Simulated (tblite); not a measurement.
# C$_{5}$H$_{7}$NSSi: geometry relaxation

System: C$_{5}$H$_{7}$NSSi, SMILES C=Cc1csnc1[SiH3].
Method: GFN2-xTB geometry optimisation, gas phase (tblite 0.8.0).

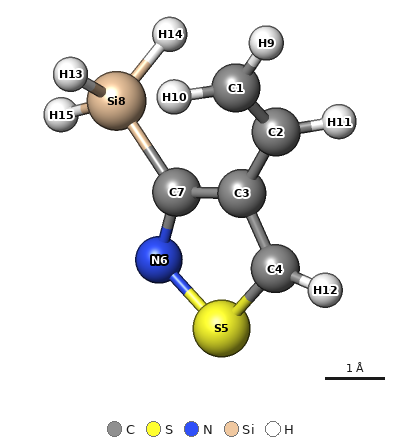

**Figure 1.** The input geometry (ball-and-stick view, seen at a tilt; atoms are numbered from 1 in the order of the input). Bond lengths as drawn: C–C 1.35 to 1.43 Å, C–H 1.08 to 1.09 Å, C–N 1.33 Å, C–S 1.70 Å, C–Si 1.90 Å, H–Si 1.48 to 1.50 Å and N–S 1.65 Å.

**Input**
```
{"job": {"xc": "GFN2-xTB", "basis": "xTB", "kind": "relax"}, "charge": 0, "multiplicity": 1}
C     -0.915800    -1.796600     0.772800
C     -1.288400    -0.783600    -0.044800
C     -0.699300     0.517600    -0.026700
C     -1.506900     1.649100     0.105500
S     -0.524000     3.038000     0.096100
N      0.902200     2.235700    -0.141300
C      0.661300     0.927700    -0.195100
Si     2.113700    -0.258700    -0.519900
H     -1.428000    -2.754900     0.722200
H     -0.147700    -1.689300     1.525000
H     -2.117300    -0.958200    -0.721100
H     -2.580100     1.707700     0.248000
H      2.365400    -1.116000     0.677800
H      1.795500    -1.172700    -1.663700
H      3.365000     0.462300    -0.856700
```

The first line tells a small driver script what to run in tblite; the rest is the geometry in Å.

Run as:
```bash
OMP_NUM_THREADS=1 python <driver script> task.json out
```

**The program's output**
```
step      E/eV     max force
  0    -601.84368    2.555
  1    -601.92957    1.770
  2    -601.96956    0.475
  3    -601.98258    0.339
  4    -601.99053    0.256
  5    -601.99484    0.203
  6    -602.00019    0.193
  7    -602.00498    0.186
  8    -602.00946    0.237
  9    -602.01315    0.255
 10    -602.01610    0.172
 11    -602.01825    0.118
 12    -602.01970    0.084
 13    -602.02061    0.098
 14    -602.02133    0.084
 15    -602.02213    0.067
 16    -602.02320    0.086
 17    -602.02467    0.105
 18    -602.02645    0.116
 19    -602.02809    0.090
 20    -602.02928    0.075
 21    -602.03025    0.093
 22    -602.03139    0.102
 23    -602.03267    0.085
 24    -602.03371    0.070
 25    -602.03439    0.063
 26    -602.03500    0.065
 27    -602.03592    0.078
 28    -602.03732    0.097
 29    -602.03883    0.096
 30    -602.04006    0.077
 31    -602.04118    0.095
 32    -602.04259    0.111
 33    -602.04470    0.136
 34    -602.04747    0.139
 35    -602.05010    0.124
 36    -602.05200    0.134
 37    -602.05365    0.125
 38    -602.05550    0.108
 39    -602.05736    0.130
 40    -602.05871    0.078
 41    -602.05933    0.111
 42    -602.06029    0.096
 43    -602.06126    0.123
 44    -602.06360    0.134
 45    -602.06477    0.090
 46    -602.06589    0.092
 47    -602.06676    0.082
 48    -602.06796    0.098
 49    -602.06930    0.104
 50    -602.07055    0.100
 51    -602.07174    0.113
 52    -602.07297    0.111
 53    -602.07510    0.103
 54    -602.07655    0.096
 55    -602.07802    0.083
 56    -602.07896    0.087
 57    -602.07980    0.077
 58    -602.08067    0.072
 59    -602.08142    0.053
 60    -602.08180    0.045
 61    -602.08198    0.036
 62    -602.08198    0.036
 63    -602.08208    0.034
 64    -602.08252    0.043
 65    -602.08265    0.034
 66    -602.08282    0.035
 67    -602.08295    0.030
 68    -602.08314    0.036
 69    -602.08336    0.042
 70    -602.08354    0.031
 71    -602.08366    0.024
 72    -602.08375    0.024
 73    -602.08383    0.025
 74    -602.08391    0.020
 75    -602.08397    0.021
 76    -602.08402    0.022
 77    -602.08409    0.023
 78    -602.08417    0.024
 79    -602.08423    0.017
 80    -602.08427    0.018
 81    -602.08430    0.014
 82    -602.08432    0.013
 83    -602.08435    0.014
 84    -602.08438    0.020
 85    -602.08442    0.021
 86    -602.08447    0.017
 87    -602.08451    0.017
 88    -602.08454    0.014
 89    -602.08458    0.017
 90    -602.08462    0.019
 91    -602.08468    0.027
 92    -602.08475    0.026
 93    -602.08482    0.022
 94    -602.08488    0.022
 95    -602.08494    0.020
 96    -602.08499    0.019
 97    -602.08503    0.014
 98    -602.08506    0.017
 99    -602.08509    0.014
100    -602.08512    0.015
101    -602.08515    0.017
102    -602.08519    0.018
103    -602.08523    0.016
104    -602.08526    0.017
105    -602.08529    0.015
106    -602.08533    0.017
107    -602.08538    0.021
108    -602.08541    0.016
109    -602.08545    0.015
110    -602.08549    0.019
111    -602.08557    0.031
112    -602.08566    0.036
113    -602.08576    0.026
114    -602.08583    0.017
115    -602.08587    0.014
116    -602.08590    0.014
117    -602.08593    0.011
118    -602.08595    0.010
119    -602.08596    0.011
120    -602.08598    0.012
121    -602.08599    0.014
122    -602.08601    0.012
123    -602.08602    0.009
124    -602.08604    0.009
125    -602.08605    0.008
126    -602.08606    0.009
127    -602.08607    0.009
128    -602.08608    0.008
129    -602.08609    0.007
130    -602.08610    0.006
131    -602.08611    0.007
132    -602.08612    0.008
133    -602.08612    0.008
134    -602.08614    0.008
135    -602.08615    0.006
136    -602.08616    0.006
137    -602.08616    0.007
138    -602.08617    0.008
139    -602.08618    0.008
140    -602.08619    0.007
141    -602.08619    0.005
142    -602.08619    0.004
```

**Trajectory as extended XYZ (Å, eV, eV/Å), 12 frames, from step=0 to step=142**
```
15
Properties=species:S:1:pos:R:3:forces:R:3 step=0 energy=-601.84368
C    -0.9158   -1.7966    0.7728   -0.5640   0.7820  -0.8580
C    -1.2884   -0.7836   -0.0448    0.3750  -2.2950   1.0580
C    -0.6993    0.5176   -0.0267   -0.2480   1.9130  -0.2040
C    -1.5069    1.6491    0.1055    0.5740  -0.5590   0.0000
S    -0.5240    3.0380    0.0961    0.4100   0.3820  -0.0620
N     0.9022    2.2357   -0.1413   -1.3320  -1.1500   0.0630
C     0.6613    0.9277   -0.1951    0.4470   0.1290   0.1150
Si    2.1137   -0.2587   -0.5199    0.2830  -0.2990  -0.0880
H    -1.4280   -2.7549    0.7222    0.2220   0.3190   0.0590
H    -0.1477   -1.6893    1.5250   -0.0580   0.0160  -0.2160
H    -2.1173   -0.9582   -0.7211    0.0470   0.1570  -0.0150
H    -2.5801    1.7077    0.2480    0.4730  -0.0160  -0.0690
H     2.3654   -1.1160    0.6778   -0.1420   0.3230  -0.3170
H     1.7955   -1.1727   -1.6637   -0.0490   0.3620   0.4000
H     3.3650    0.4623   -0.8567   -0.4370  -0.0640   0.1350
15
Properties=species:S:1:pos:R:3:forces:R:3 step=12 energy=-602.01970
C    -0.9115   -1.8043    0.7589   -0.0010   0.0330  -0.0430
C    -1.2955   -0.8213   -0.0402    0.0250   0.0190  -0.0040
C    -0.7193    0.5220   -0.0331   -0.0120   0.0400  -0.0380
C    -1.4719    1.6586    0.1032    0.0200   0.0100   0.0010
S    -0.4597    3.0405    0.0715   -0.0650  -0.0210   0.0050
N     0.8978    2.1606   -0.1443   -0.0220  -0.0400   0.0100
C     0.6567    0.8741   -0.1796   -0.0500   0.0010   0.0230
Si    2.1128   -0.2732   -0.5103   -0.0560   0.0180   0.0280
H    -1.3940   -2.7664    0.7393    0.0310  -0.0210  -0.0250
H    -0.1201   -1.6765    1.4777    0.0170   0.0100  -0.0140
H    -2.1167   -0.9630   -0.7352    0.0050  -0.0060   0.0700
H    -2.5333    1.7375    0.2418    0.0640   0.0490  -0.0230
H     2.3394   -1.0801    0.6890    0.0480  -0.0460   0.0230
H     1.7239   -1.1304   -1.6318    0.0110  -0.0530  -0.0130
H     3.2869    0.5299   -0.8288   -0.0140   0.0070  -0.0010
15
Properties=species:S:1:pos:R:3:forces:R:3 step=25 energy=-602.03439
C    -0.8624   -1.7970    0.7197    0.0040  -0.0200   0.0110
C    -1.3230   -0.8066   -0.0289    0.0020  -0.0390  -0.0100
C    -0.7611    0.5384   -0.0313    0.0260  -0.0470   0.0040
C    -1.4863    1.6958    0.0778    0.0140  -0.0430   0.0220
S    -0.4363    3.0472    0.0647   -0.0160   0.0020  -0.0180
N     0.9011    2.1290   -0.1161   -0.0060   0.0360   0.0190
C     0.6258    0.8496   -0.1483    0.0260   0.0200   0.0120
Si    2.0822   -0.3017   -0.4769    0.0080  -0.0050   0.0010
H    -1.3037   -2.7787    0.6948   -0.0150   0.0030  -0.0200
H    -0.0456   -1.6609    1.4080    0.0280   0.0260  -0.0370
H    -2.1725   -0.9661   -0.6812   -0.0470   0.0360   0.0210
H    -2.5450    1.8131    0.1965    0.0090   0.0140  -0.0240
H     2.3947   -1.1158    0.7015   -0.0200   0.0360   0.0190
H     1.7139   -1.1912   -1.5830   -0.0180   0.0100   0.0140
H     3.2138    0.5528   -0.8193    0.0070  -0.0290  -0.0140
15
Properties=species:S:1:pos:R:3:forces:R:3 step=38 energy=-602.05550
C    -0.7914   -1.8158    0.6139   -0.0270   0.0120   0.0350
C    -1.3575   -0.7890   -0.0030    0.0270   0.1050   0.0030
C    -0.7719    0.5417   -0.0307    0.0490   0.0730   0.0320
C    -1.4937    1.7064    0.0266   -0.0230   0.0080   0.0230
S    -0.4426    3.0573    0.0566   -0.0800  -0.0620  -0.0200
N     0.8985    2.1329   -0.0489    0.0230  -0.0460  -0.0150
C     0.6218    0.8541   -0.0866    0.0380  -0.0260  -0.0380
Si    2.0671   -0.3143   -0.4115    0.0180  -0.0080  -0.0140
H    -1.2318   -2.7955    0.6363   -0.0910  -0.0320  -0.0310
H     0.1289   -1.6939    1.1558    0.0700  -0.0540  -0.0170
H    -2.3225   -0.8805   -0.4842   -0.0040  -0.0570  -0.0220
H    -2.5574    1.8253    0.0763   -0.0040   0.0360   0.0090
H     2.4196   -1.0438    0.8140    0.0190   0.0450  -0.0450
H     1.6249   -1.2487   -1.4552    0.0070  -0.0060   0.0720
H     3.2036    0.4718   -0.8814   -0.0230   0.0110   0.0280
15
Properties=species:S:1:pos:R:3:forces:R:3 step=51 energy=-602.07174
C    -0.7923   -1.8587    0.5519   -0.0150   0.0810   0.0510
C    -1.3565   -0.7765    0.0309   -0.0260   0.0140  -0.0330
C    -0.7619    0.5508   -0.0153    0.0100  -0.0380   0.0110
C    -1.4928    1.7137    0.0278   -0.0010  -0.0560  -0.0390
S    -0.4538    3.0701    0.0168    0.0160  -0.0520   0.0190
N     0.8970    2.1532   -0.0729   -0.0180  -0.0270  -0.0640
C     0.6286    0.8723   -0.0910    0.0020  -0.0320   0.0450
Si    2.0789   -0.2967   -0.3814    0.0210   0.0050   0.0210
H    -1.3061   -2.8065    0.5898    0.0330   0.0790  -0.0740
H     0.1874   -1.8245    0.9964   -0.0070  -0.0330   0.0070
H    -2.3594   -0.8372   -0.3735   -0.0430   0.0240   0.0210
H    -2.5572    1.8350    0.0641    0.0080  -0.0050   0.0400
H     2.4780   -0.9458    0.8711    0.0050   0.0220   0.0410
H     1.6091   -1.3163   -1.3248    0.0330   0.0080  -0.0200
H     3.1967    0.4748   -0.9117   -0.0170   0.0120  -0.0260
15
Properties=species:S:1:pos:R:3:forces:R:3 step=64 energy=-602.08252
C    -0.8156   -1.8746    0.5153   -0.0140  -0.0210  -0.0130
C    -1.3806   -0.7671    0.0555   -0.0090   0.0370  -0.0060
C    -0.7619    0.5448    0.0067    0.0060  -0.0030  -0.0120
C    -1.4866    1.7113    0.0342   -0.0060  -0.0070   0.0070
S    -0.4454    3.0619   -0.0277    0.0390  -0.0170   0.0050
N     0.9000    2.1368   -0.1224   -0.0300  -0.0060   0.0040
C     0.6285    0.8564   -0.0946    0.0020  -0.0030  -0.0190
Si    2.1038   -0.2890   -0.3531   -0.0200   0.0150   0.0040
H    -1.3469   -2.8106    0.5167   -0.0110  -0.0140   0.0130
H     0.1826   -1.8885    0.9150    0.0350   0.0120   0.0010
H    -2.4056   -0.7911   -0.2953   -0.0070  -0.0080   0.0030
H    -2.5488    1.8329    0.1005   -0.0170   0.0140   0.0080
H     2.5283   -0.8587    0.9299   -0.0030   0.0140   0.0100
H     1.6715   -1.3605   -1.2547    0.0100  -0.0140  -0.0120
H     3.1722    0.5040   -0.9480    0.0240   0.0010   0.0050
15
Properties=species:S:1:pos:R:3:forces:R:3 step=77 energy=-602.08409
C    -0.8170   -1.8718    0.5106    0.0070  -0.0220  -0.0010
C    -1.3898   -0.7683    0.0497   -0.0040   0.0010   0.0070
C    -0.7686    0.5418   -0.0065   -0.0100   0.0050   0.0020
C    -1.4884    1.7112    0.0390    0.0030   0.0080   0.0050
S    -0.4396    3.0568   -0.0148   -0.0070   0.0190  -0.0100
N     0.8984    2.1278   -0.1296    0.0150   0.0020   0.0010
C     0.6225    0.8483   -0.1137   -0.0020   0.0020  -0.0080
Si    2.1057   -0.2888   -0.3570    0.0130  -0.0120  -0.0040
H    -1.3467   -2.8089    0.5309   -0.0030  -0.0020   0.0000
H     0.1887   -1.8796    0.8953   -0.0150   0.0070  -0.0120
H    -2.4201   -0.7953   -0.2866    0.0140   0.0030   0.0070
H    -2.5490    1.8433    0.1169   -0.0020  -0.0130   0.0040
H     2.5155   -0.8389    0.9404   -0.0070  -0.0010  -0.0040
H     1.6962   -1.3693   -1.2601    0.0100   0.0010   0.0090
H     3.1877    0.4997   -0.9365   -0.0110   0.0020   0.0050
15
Properties=species:S:1:pos:R:3:forces:R:3 step=90 energy=-602.08462
C    -0.8183   -1.8747    0.5036   -0.0130   0.0090  -0.0070
C    -1.3925   -0.7666    0.0552    0.0110   0.0040   0.0010
C    -0.7684    0.5422   -0.0046    0.0050   0.0040   0.0030
C    -1.4877    1.7117    0.0453    0.0030   0.0050  -0.0100
S    -0.4402    3.0578   -0.0252    0.0080  -0.0070  -0.0020
N     0.8980    2.1279   -0.1469   -0.0130  -0.0050   0.0010
C     0.6222    0.8483   -0.1236   -0.0060  -0.0050  -0.0080
Si    2.1079   -0.2896   -0.3560   -0.0090   0.0130   0.0100
H    -1.3526   -2.8089    0.5284    0.0010  -0.0100  -0.0040
H     0.1920   -1.8860    0.8745   -0.0050  -0.0050  -0.0010
H    -2.4257   -0.7865   -0.2718    0.0030  -0.0090   0.0160
H    -2.5484    1.8403    0.1319    0.0080   0.0000   0.0020
H     2.5032   -0.8358    0.9469    0.0050  -0.0020   0.0090
H     1.7181   -1.3797   -1.2551   -0.0040   0.0080  -0.0060
H     3.1879    0.5078   -0.9245    0.0070  -0.0010  -0.0040
15
Properties=species:S:1:pos:R:3:forces:R:3 step=103 energy=-602.08523
C    -0.8221   -1.8837    0.4895    0.0050  -0.0050   0.0080
C    -1.3974   -0.7645    0.0714   -0.0020  -0.0010  -0.0010
C    -0.7681    0.5413    0.0022   -0.0080   0.0010   0.0040
C    -1.4856    1.7124    0.0480   -0.0080   0.0010  -0.0140
S    -0.4404    3.0573   -0.0542    0.0030   0.0030   0.0110
N     0.8956    2.1256   -0.1763    0.0140  -0.0010  -0.0040
C     0.6210    0.8463   -0.1341   -0.0050   0.0030   0.0020
Si    2.1137   -0.2848   -0.3470   -0.0010   0.0000  -0.0010
H    -1.3648   -2.8135    0.5136    0.0050   0.0040   0.0040
H     0.1967   -1.9106    0.8357   -0.0020  -0.0040  -0.0110
H    -2.4396   -0.7767   -0.2264    0.0050   0.0090   0.0050
H    -2.5443    1.8439    0.1483   -0.0100  -0.0050  -0.0050
H     2.4931   -0.8260    0.9634    0.0010  -0.0050  -0.0030
H     1.7386   -1.3742   -1.2536    0.0010   0.0010   0.0020
H     3.1991    0.5149   -0.9026    0.0000  -0.0020   0.0020
15
Properties=species:S:1:pos:R:3:forces:R:3 step=116 energy=-602.08590
C    -0.8215   -1.8920    0.4705   -0.0060   0.0070   0.0030
C    -1.4027   -0.7599    0.0970    0.0060   0.0040   0.0040
C    -0.7679    0.5410    0.0058    0.0060   0.0050  -0.0060
C    -1.4875    1.7118    0.0365    0.0000   0.0050  -0.0030
S    -0.4450    3.0575   -0.0792    0.0080  -0.0040  -0.0020
N     0.8935    2.1265   -0.1922   -0.0100  -0.0050  -0.0010
C     0.6208    0.8473   -0.1363    0.0060  -0.0080   0.0100
Si    2.1189   -0.2806   -0.3354    0.0030   0.0000   0.0000
H    -1.3767   -2.8132    0.5161   -0.0060  -0.0070   0.0010
H     0.2146   -1.9405    0.7559    0.0080   0.0030  -0.0030
H    -2.4600   -0.7534   -0.1414   -0.0010  -0.0110  -0.0020
H    -2.5472    1.8398    0.1316   -0.0010   0.0050   0.0020
H     2.4818   -0.8315    0.9760   -0.0060  -0.0020  -0.0050
H     1.7602   -1.3638   -1.2562   -0.0010   0.0010  -0.0010
H     3.2143    0.5190   -0.8706   -0.0040   0.0090   0.0020
15
Properties=species:S:1:pos:R:3:forces:R:3 step=129 energy=-602.08609
C    -0.8211   -1.8940    0.4665    0.0030  -0.0030   0.0050
C    -1.4051   -0.7592    0.1051   -0.0030  -0.0020   0.0020
C    -0.7692    0.5405    0.0062   -0.0040  -0.0020   0.0020
C    -1.4869    1.7130    0.0318    0.0000  -0.0010  -0.0030
S    -0.4419    3.0561   -0.0897   -0.0030   0.0030   0.0010
N     0.8945    2.1225   -0.1967    0.0000   0.0010  -0.0020
C     0.6200    0.8440   -0.1353   -0.0030   0.0010   0.0000
Si    2.1202   -0.2802   -0.3323    0.0020  -0.0020  -0.0010
H    -1.3788   -2.8135    0.5212   -0.0010   0.0040  -0.0040
H     0.2204   -1.9474    0.7317   -0.0050   0.0050   0.0010
H    -2.4662   -0.7519   -0.1167    0.0050   0.0020   0.0020
H    -2.5463    1.8449    0.1266    0.0010  -0.0020   0.0000
H     2.4746   -0.8394    0.9774    0.0020  -0.0040   0.0010
H     1.7689   -1.3582   -1.2617    0.0020  -0.0010  -0.0060
H     3.2124    0.5310   -0.8560    0.0040   0.0000   0.0020
15
Properties=species:S:1:pos:R:3:forces:R:3 step=142 energy=-602.08619
C    -0.8222   -1.8947    0.4654   -0.0010  -0.0010  -0.0010
C    -1.4084   -0.7581    0.1137    0.0020   0.0010   0.0020
C    -0.7707    0.5401    0.0085    0.0030   0.0000   0.0000
C    -1.4874    1.7132    0.0290    0.0000  -0.0030  -0.0020
S    -0.4420    3.0552   -0.1006   -0.0030  -0.0020   0.0020
N     0.8937    2.1199   -0.2040   -0.0010   0.0020  -0.0010
C     0.6188    0.8418   -0.1360    0.0020   0.0010  -0.0020
Si    2.1220   -0.2797   -0.3311    0.0010   0.0000   0.0000
H    -1.3808   -2.8134    0.5225   -0.0010  -0.0010   0.0030
H     0.2222   -1.9497    0.7182    0.0010  -0.0010  -0.0010
H    -2.4719   -0.7480   -0.0951    0.0020   0.0000  -0.0030
H    -2.5469    1.8450    0.1234    0.0000   0.0030   0.0010
H     2.4700   -0.8515    0.9751   -0.0030  -0.0010   0.0010
H     1.7816   -1.3503   -1.2734   -0.0020   0.0020  -0.0010
H     3.2175    0.5382   -0.8375    0.0000  -0.0010   0.0010
```

**Results in brief**

| quantity | value |
| --- | --- |
| outcome | converged |
| total energy | −602.0862 eV |
| hardware | 1 CPU thread, shared host |
| wall time | 0.99 s |
| peak memory | 0.2 GiB |

Hardware: one thread of Arm Neoverse V1. The machine was shared with other jobs.
